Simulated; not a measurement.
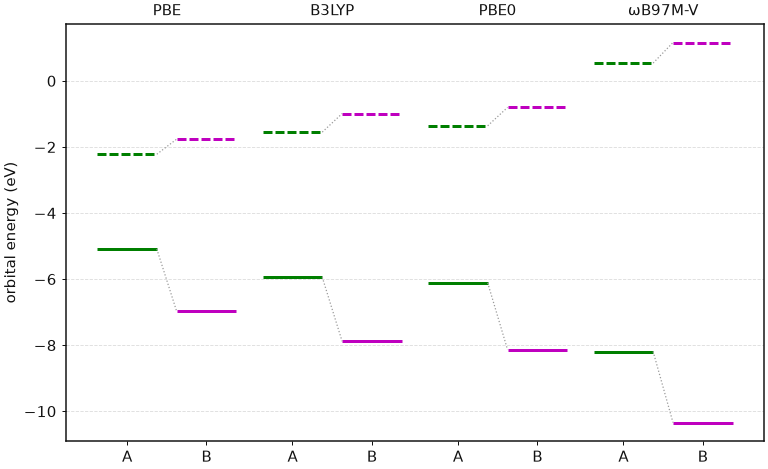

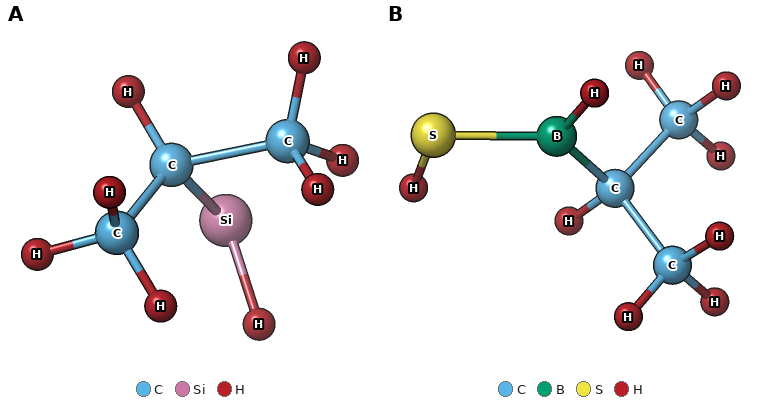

One change: A, C₃H₈Si (SMILES CC(C)[SiH]), becomes B, C₃H₉BS (SMILES CC(C)BS). SiH on C is replaced by BH₂S (bound through B). HOMO (solid) and LUMO (dashed) computed in def2-TZVPP at PBE0-D4/def2-TZVP geometries, both minima by their frequencies, gas phase. Empty levels above zero depend strongly on the basis.

Q: What does the change do to HOMO and LUMO?

A: PBE: the HOMO falls by 1.89 eV, the LUMO rises by 0.46 eV, and the separation goes from 2.87 to 5.21 eV. B3LYP: the HOMO falls by 1.94 eV, the LUMO rises by 0.56 eV, and the separation goes from 4.39 to 6.89 eV. PBE0: the HOMO falls by 2.02 eV, the LUMO rises by 0.56 eV, and the separation goes from 4.75 to 7.33 eV. ωB97M-V: the HOMO falls by 2.15 eV, the LUMO rises by 0.62 eV, and the separation goes from 8.73 to 11.50 eV.

Q: Do the functionals agree on the effect?

A: They agree on the direction for both levels; the HOMO shift lies between −2.15 and −1.89 eV and the LUMO shift between 0.46 and 0.62 eV, while the separations themselves differ by up to 6.3 eV between functionals.

Note: one conformer of each flexible molecule.
